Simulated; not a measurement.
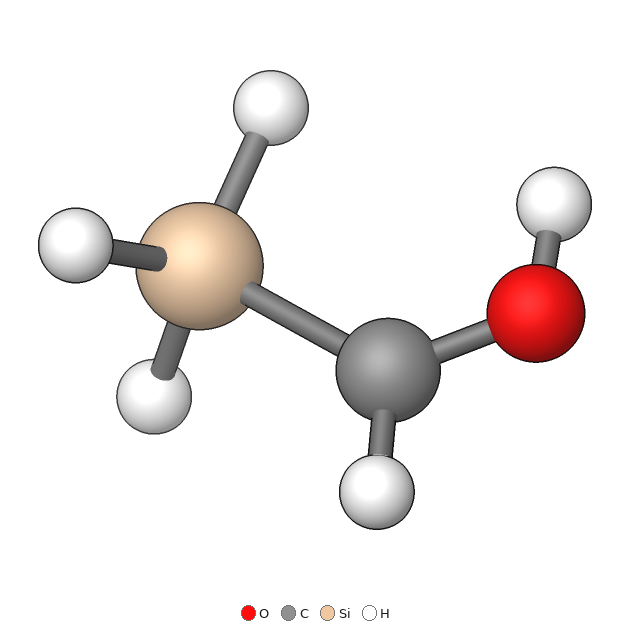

The picture shows a molecular structure as a ball-and-stick model.

State: charge +1, singlet. Computed geometry: PBE0-D4/def2-TZVP optimisation. No frequency run is at hand to confirm it as a minimum.

Describe the molecule.

Formula CH₅OSi⁺. This geometry has Cs symmetry. Coordination: 1 O bent; 1 C trigonal planar; 1 Si tetrahedral.

The PBE0-D4/def2-TZVP run behind this (8 atoms in its input) took 8 s on 2 threads of AMD EPYC 9R45. The host was shared, so the time is rough. The program was a development build.
